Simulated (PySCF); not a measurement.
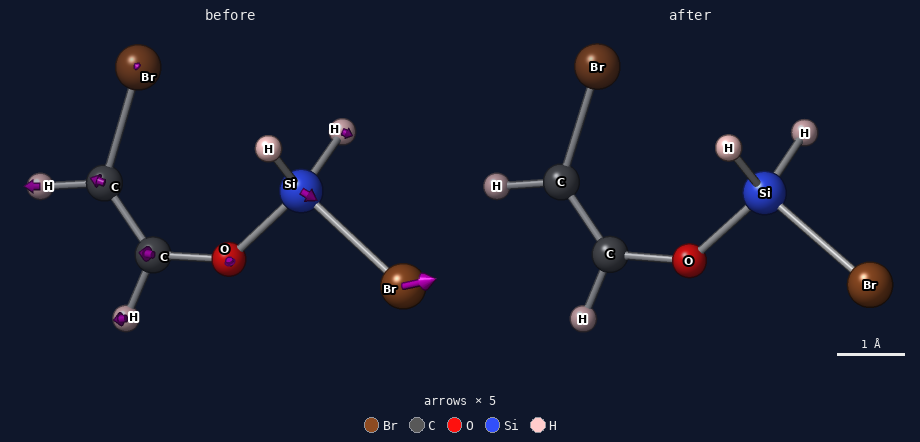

The structure of C2H4Br2OSi before (left) and after (right) a relaxation, at one scale. The purple arrows give the displacements, 5 times their true length.

Style: ball-and-stick. Shown at a tilt.

The start comes from GFN2-xTB. Its atoms were then displaced at random by about 0.01 Å.

The calculation used PySCF 2.14.0, density-fitted response routines, PBE0-D3(BJ)/def2-SVP geometry optimisation, gas phase. 

> What changed between the two?

After 9 geometry steps the energy has fallen by 0.161 eV. The atom that moves furthest after the best rigid fit is a Br atom (0.13 Å). Largest moves by element: Br 0.13 Å, C 0.06 Å, Si 0.06 Å, H 0.05 Å, O 0.03 Å. Some distances before and after: Br–Si 3.264 → 3.335 Å, C–O 1.275 → 1.332 Å, H–Si 1.442 → 1.481 Å, O–Si 1.645 → 1.677 Å. Among the angles between lasting bonds that change: O–Si–Br 99.8° → 103.6°.

Run time: the PBE0-D3(BJ)/def2-SVP geometry optimisation behind this (10 atoms in its input) took 1.9 min on one thread of Arm Neoverse V2, with a peak memory of 0.6 GiB. The host was shared, so the time is rough.
